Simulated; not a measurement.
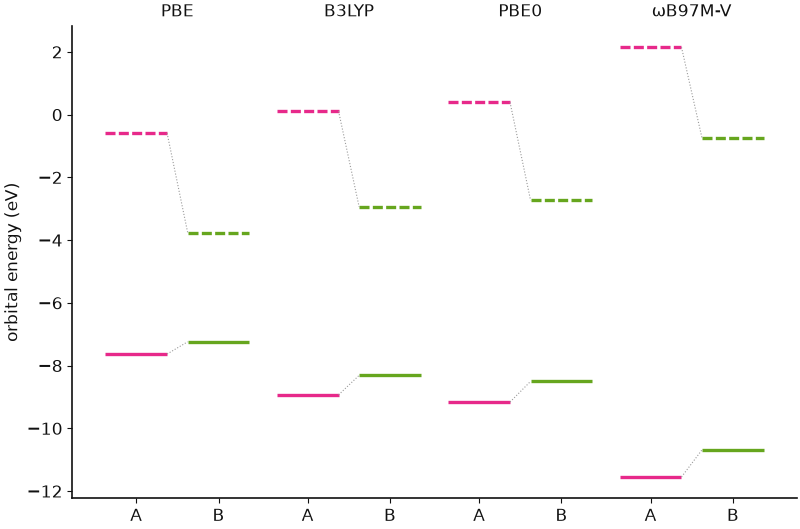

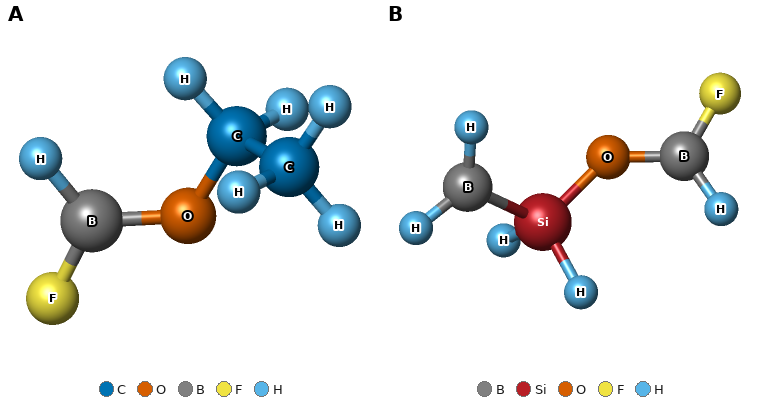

One change: A, C₂H₆BFO (SMILES CCOBF), becomes B, B₂SiH₅OF (SMILES B[SiH2]OBF). C₂H₅ on O is replaced by BSiH₄ (bound through Si). HOMO (solid) and LUMO (dashed) computed in def2-TZVPP at PBE0-D4/def2-TZVP geometries, both minima by their frequencies, gas phase. Empty levels above zero depend strongly on the basis.

> What does the change do to HOMO and LUMO?

PBE: the HOMO rises by 0.39 eV, the LUMO falls by 3.17 eV, and the separation goes from 7.04 to 3.48 eV. B3LYP: the HOMO rises by 0.62 eV, the LUMO falls by 3.05 eV, and the separation goes from 9.04 to 5.37 eV. PBE0: the HOMO rises by 0.66 eV, the LUMO falls by 3.13 eV, and the separation goes from 9.55 to 5.77 eV. ωB97M-V: the HOMO rises by 0.87 eV, the LUMO falls by 2.90 eV, and the separation goes from 13.70 to 9.93 eV.

> Do the functionals agree on the effect?

They agree on the direction for both levels; the HOMO shift lies between 0.39 and 0.87 eV and the LUMO shift between −3.17 and −2.90 eV, while the separations themselves differ by up to 6.7 eV between functionals.

Note: one conformer of each flexible molecule.
